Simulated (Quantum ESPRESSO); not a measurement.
# The band structure of ZrSe₂

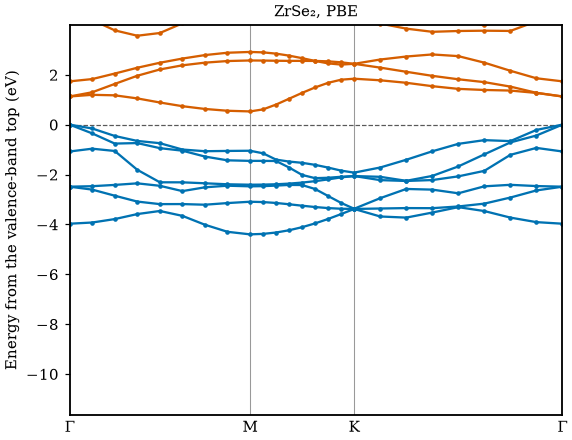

A single layer of ZrSe₂ with a hexagonal cell, 3.2 Å from its lowest to its highest nuclei; a = 3.808 Å in the plane. The bands below were calculated in Quantum ESPRESSO with the PBE functional (a plane-wave cutoff of 1415 eV). Dots are the computed points. Zero is the top of the valence band.

Along this path the valence-band top lies at Γ and the conduction-band bottom at M. The gap between them is 0.53 eV and indirect; the smallest vertical gap is 1.13 eV, at Γ. The top valence bands (6 of them) reach down to −4.4 eV. Gaps from PBE tend to fall short of measured ones, often by a third or more. Spin–orbit coupling isn't included.

```
point  highest filled (eV)  lowest empty (eV)  difference (eV)
    Γ                 0.00               1.13             1.13
    M                −1.05               0.53             1.58
    K                −1.92               1.84             3.77
```

Wall times in the study that this comes from, which may hold more runs than are used here (Quantum ESPRESSO's pw.x, PBE, ZrSe2, 3 atoms, cutoff 104 Ry), all on 8 MPI ranks of AMD EPYC 7R43 (Zen 3), shared host:

| run | k-mesh | wall time |
| --- | --- | --- |
| SCF | 9×9×1 | 58 s |
| bands at fixed density | – | 31 s |

Each time is that of one step. Some steps read the files of earlier runs, which need not all be listed here.

[This study's Quantum ESPRESSO runs used version 7.5.]
